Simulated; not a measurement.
```sh
dft run in.yaml --threads 2 --pin off --events-out ev --progress --plain --max-ram 4352MiB
```

```yaml
crystal:
  periodic: [false, false, false]
  atoms:
    - {symbol: Cl, position_ang: [2.004871, -0.997271, 0.325411]}
    - {symbol: C, position_ang: [0.986322, 0.238478, 0.093960]}
    - {symbol: Mg, position_ang: [-1.201421, 0.002577, -0.123879]}
    - {symbol: Cl, position_ang: [-3.291060, -0.362386, -0.314924]}
    - {symbol: H, position_ang: [1.544759, 1.183006, 0.064087]}
basis:
  gaussian: {orbitals: def2-TZVPP}
total_charge: 1
hamiltonian: {xc: {name: wB97M-V}}
```

Work out the structure from the coordinates.

The species is CHCl2Mg(+). The point group is Cs. All atoms lie on one plane. Coordination: 1 C trigonal planar; 1 Mg linear.

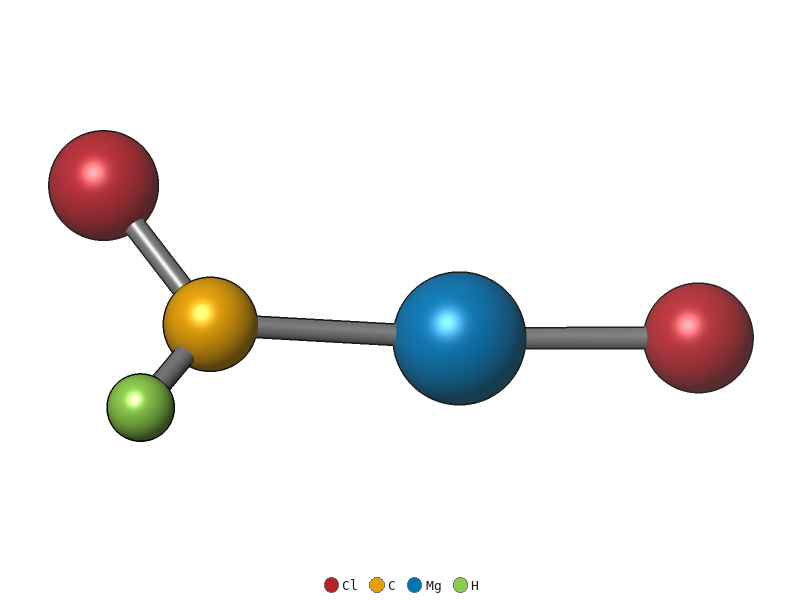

The wB97M-V/def2-TZVPP run behind this (5 atoms in its input) took 8 s of wall time on 2 threads of Arm Neoverse V1. The host was shared with other jobs. The program was a development build.
